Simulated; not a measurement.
A series of calculations on CH$_{9}$BN$_{2}$

**1. Relaxation**

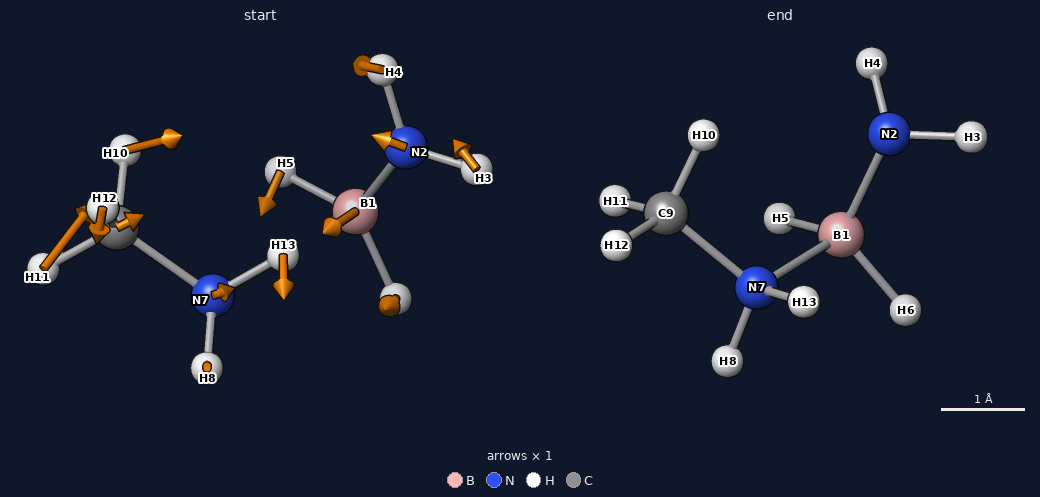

The structure of CH9BN2 before (left) and after (right) a relaxation, at one scale. The orange arrows give the displacements, at their true length.

The picture is a ball-and-stick view, seen at a tilt.

The run was meant to prepare an end point of a later path (reaction) calculation, from a guessed geometry; whether the relaxed structure still is that end point isn't judged here.

The calculation used RKS PBE0/6-31G* in the program.

Input
```yaml
crystal:
  periodic: [false, false, false]
  atoms:
    - { symbol: B, position_ang: [0.047184, -0.433556, 0.257863] }
    - { symbol: "N", position_ang: [-0.101869, -0.673794, 1.70506] }
    - { symbol: H, position_ang: [-0.960242, -1.008371, 2.117137] }
    - { symbol: H, position_ang: [0.691541, -0.725602, 2.328735] }
    - { symbol: H, position_ang: [1.144567, -0.224064, -0.174809] }
    - { symbol: H, position_ang: [-0.935298, -0.520154, -0.42825] }
    - { symbol: "N", position_ang: [-0.27899, 2.243563, 0.776702] }
    - { symbol: H, position_ang: [-1.049772, 2.899531, 0.670393] }
    - { symbol: C, position_ang: [0.933734, 2.946476, 1.168531] }
    - { symbol: H, position_ang: [1.74721, 2.216509, 1.274174] }
    - { symbol: H, position_ang: [1.22879, 3.642065, 0.371538] }
    - { symbol: H, position_ang: [0.863376, 3.514034, 2.112934] }
    - { symbol: H, position_ang: [-0.53493, 1.543963, 1.496692] }
basis:
  gaussian: { orbitals: "6-31G*" }
hamiltonian:
  xc: pbe0
relax:
  f_tol: 0.03
  max_steps: 50
```

Launched with:
```bash
dft run input.yaml --threads 1 --pin off --max-ram 2048MiB --backend cpu --events-out ev --progress --plain --runs-dir out
```

**Describe what moved and what it gained.**

The atom that moves furthest after the best rigid fit is H11 (1.17 Å). Largest moves by element: H 1.17 Å, B 0.76 Å, N 0.49 Å, C 0.40 Å. Near-neighbour distances that change, for instance: B1–N7 2.746 → 1.683 Å, B1–N2 1.475 → 1.500 Å, B1–H5 1.198 → 1.221 Å, N7–H13 1.036 → 1.019 Å. New bonds form, among them: B1–N7 (2.75 → 1.68 Å). Bond angles that change, for instance: H5–B1–H6 123.7° → 113.7°, B1–N2–H3 122.7° → 114.1°, B1–N2–H4 122.3° → 114.3°. The energy falls by 13.2 kcal/mol in 16 accepted moves (18 points after the start). The largest force component goes from 2.2 to 0.021 eV/Å. The line search rejected the trial steps at points 10, 15 of the run, counted from 0. The run took 68 s on 1 thread of Arm Neoverse V2, with other jobs on the host, peak memory 0.15 GiB.

Limits of the set-up: the start holds two separate molecules, 2.3 Å apart at their closest, whose relative position is a soft coordinate and is computed without a dispersion correction.

**2. Relaxation**

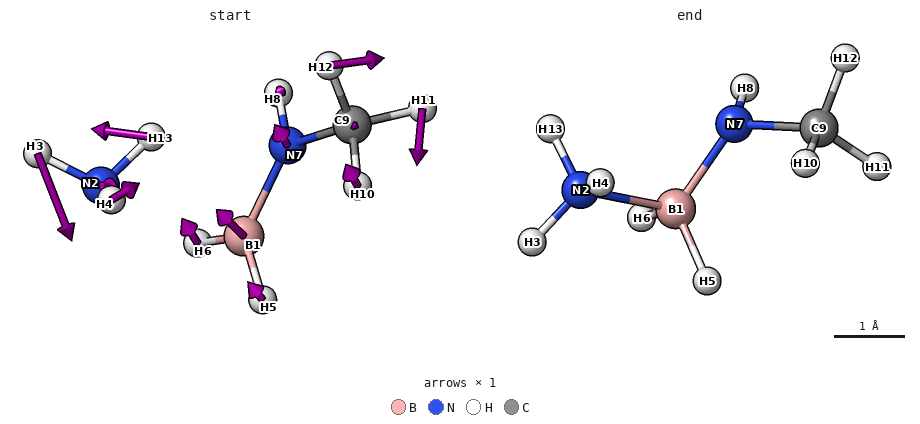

The structure of CH9BN2 before (left) and after (right) a relaxation, at one scale. The purple arrows give the displacements, at their true length.

Style: ball-and-stick. Shown from a free direction.

The run was meant to prepare an end point of a later path (reaction) calculation, from a guessed geometry; whether the relaxed structure still is that end point isn't judged here.

All numbers below come from an electronic-structure code, RKS PBE0/6-31G*. Set-up: no spin polarisation; force threshold 0.03 eV/Å; at most 50 steps.

Question: Describe what moved and what it gained.

Answer: The atom that moves furthest after the best rigid fit is H3 (1.39 Å). By element the largest moves are H 1.39 Å, B 0.70 Å, N 0.48 Å, C 0.11 Å. Some distances before and after: B1–N2 2.751 → 1.700 Å, B1–H5 1.197 → 1.221 Å, B1–N7 1.471 → 1.489 Å, N2–H13 1.036 → 1.018 Å. New bonds form, among them: B1–N2 (2.75 → 1.70 Å). Among the angles between lasting bonds that change: H5–B1–H6 124.3° → 114.0°, B1–N7–C9 126.4° → 120.1°, B1–N7–H8 118.4° → 113.7°. The energy falls by 36.6 kJ/mol in 21 accepted moves (23 points after the start). Largest force component: 2.2 eV/Å at the start, 0.017 eV/Å at the end. The line search rejected the trial steps at points 10, 19 of the run, counted from 0.

Limits of the set-up: the start holds two separate molecules, 2.3 Å apart at their closest, whose relative position is a soft coordinate and is computed without a dispersion correction.

**3. Path**

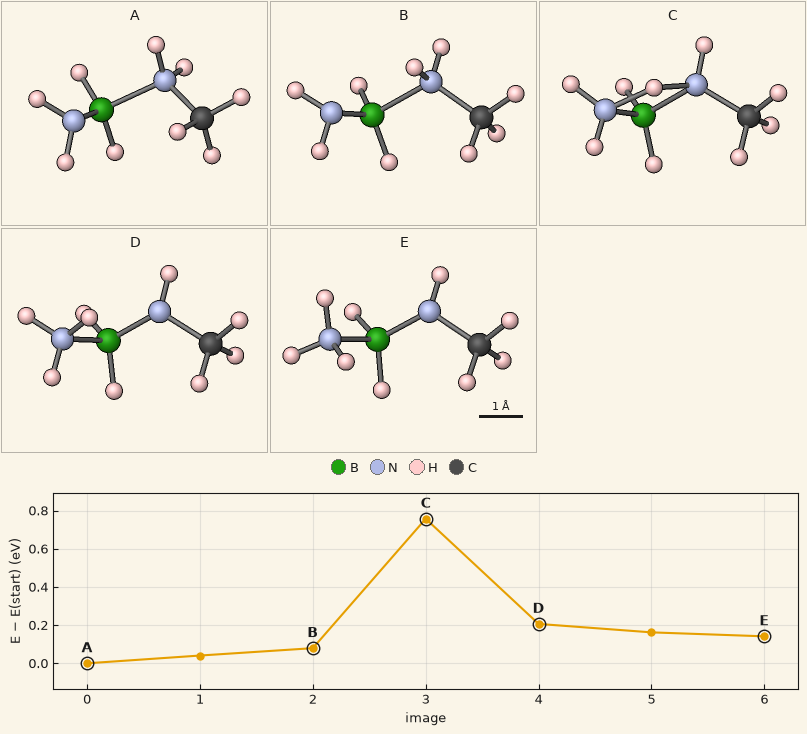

A nudged-elastic-band calculation for CH₉BN₂. Images are numbered from 0 (start) to 6 (end). Frames A to E are images 0, 2, 3, 4, 6. Style: ball-and-stick. Shown from a free direction.

Theory: RKS PBE0/6-31G* in the program. Settings: 5 movable images; climbing image; force threshold 0.03 eV/Å; iteration limit 60; starting path through a guess of the saddle point.

Question: Describe the mechanism and the energy profile.

Answer: Forward barrier 0.76 eV, backward barrier 0.62 eV, with image 3 at the top; the reaction energy is +0.14 eV. A hydrogen atom shifts from one atom to another. Breaking: H–N (1.02 → 2.69 Å). Forming: H–N (2.66 → 1.02 Å). The band converged in 17 iterations, with a climbing image at the top. At the top, the vibrational analysis gives one imaginary mode (1429i cm⁻¹), as a transition state must have.

Cost: 4.7 min on 1 thread of Arm Neoverse V2, on a shared host, peak memory 0.15 GiB.
